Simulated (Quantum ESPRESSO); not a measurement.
# Bands of CdI₂ along high-symmetry lines

A single layer of CdI₂ with a hexagonal cell, 3.4 Å from its lowest to its highest nuclei, with a = 4.335 Å in the plane. These bands were calculated in Quantum ESPRESSO with the PBE functional (a plane-wave cutoff of 1279 eV). Dots are the computed points. Zero is the top of the valence band.

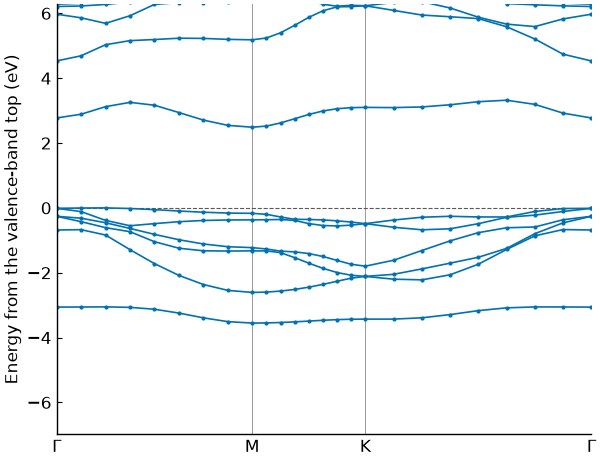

On the lines shown, the highest filled state is between Γ and M (about 25 % of the way from Γ), the lowest empty one at M. That makes an indirect gap of 2.49 eV. Vertical transitions start at 2.66 eV, at M. The top valence bands (5 of them) reach down to −2.6 eV. A gap of 0.4 eV parts them from the next set. Gaps from PBE tend to fall short of measured ones, often by a third or more. Spin–orbit coupling is left out.

Wall times in the study that this comes from, which may hold more runs than are used here (Quantum ESPRESSO's pw.x, PBE, CdI2, 3 atoms, cutoff 94 Ry), all on 8 MPI ranks of Arm Neoverse V2, shared host:

| run | k-mesh | wall time |
| --- | --- | --- |
| SCF | 9×9×1 | 50 s |
| bands at fixed density | – | 21 s |

Each time is that of one step. Some steps read the files of earlier runs, which need not all be listed here.

[This study's Quantum ESPRESSO runs used version 7.5.]
